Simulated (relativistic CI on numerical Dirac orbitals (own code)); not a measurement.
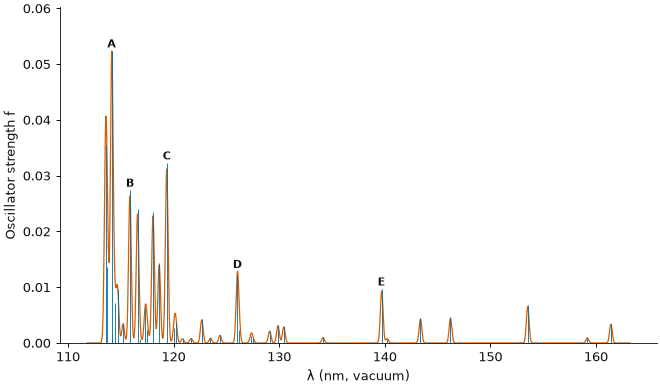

The plot shows absorption lines from the lowest level (oscillator strengths f) for Cf³⁺. Method of calculation: relativistic CI on Dirac orbitals, KLI exchange-only orbitals, Breit term, model QED, valence Slater integrals scaled by 0.85, a P86 correlation estimate for each configuration. The envelope is a Gaussian of full width 0.3 nm, scaled to the tallest stick.

Question: Which transitions are the lettered lines?

Answer: A: 5f⁸ 6p⁶ 6d J = 17/2 (even, mixed, level 384) ← 5f⁹ 6p⁶ ⁶H°₁₅/₂, 114.1 nm, f = 0.052; B: 5f⁸ 6p⁶ 6d J = 17/2 (even, mixed, level 362) ← 5f⁹ 6p⁶ ⁶H°₁₅/₂, 115.9 nm, f = 0.027; C: 5f⁸ 6p⁶ 6d J = 17/2 (even, mixed, level 331) ← 5f⁹ 6p⁶ ⁶H°₁₅/₂, 119.3 nm, f = 0.032; D: 5f⁸ 6p⁶ 6d J = 17/2 (even, mixed, level 274) ← 5f⁹ 6p⁶ ⁶H°₁₅/₂, 126.0 nm, f = 0.012; E: 5f⁸ 6p⁶ 6d J = 13/2 (even, mixed, level 200) ← 5f⁹ 6p⁶ ⁶H°₁₅/₂, 139.7 nm, f = 0.0096. The strongest, A, lies in the extreme ultraviolet region.

Limits of the model: near-neutral ion: configurations can be misplaced by up to about 10000 cm⁻¹, over 20000 where the f count changes; rates and lifetimes follow the computed energies and can be off by orders of magnitude; the fine structure of a weakly bound d or f electron outside closed shells is too small or inverted; only a limited list of configurations is included, so lower levels can be missing; only lines among the lowest 400 of 7873 levels are drawn, so those from 5f⁸ 6p⁶ 6d and 5f⁸ 6p⁶ 7s are incomplete.

Timing: the calculation behind this needed 14 s (wall time) on one thread (processor not recorded).
